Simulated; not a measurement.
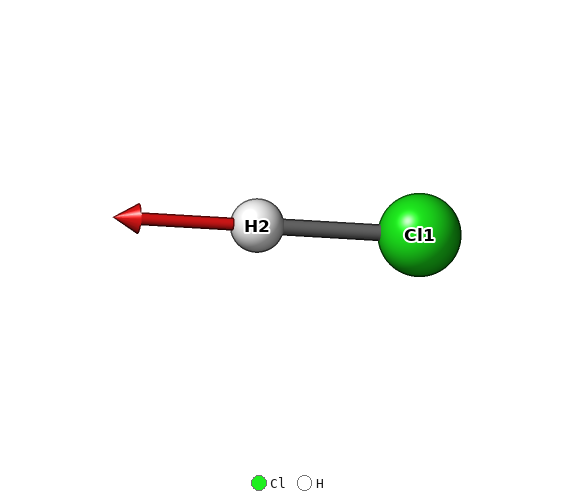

The arrows show one normal mode. Harmonic vibrations computed with RKS PBE0-D4/def2-TZVP at a stationary point of the same level.

Question: What kind of motion is it?

Answer: Mostly Cl–H stretching.

Question: Estimate its harmonic wavenumber.

Answer: 2996 cm⁻¹; it is mode 1 of 1 counted from the lowest.

Timing: the PBE0-D4/def2-TZVP vibrational analysis behind this (2 atoms in its input) took 1.1 s of wall time on 4 threads of Arm Neoverse V1. The host was shared, and the program was a development build.
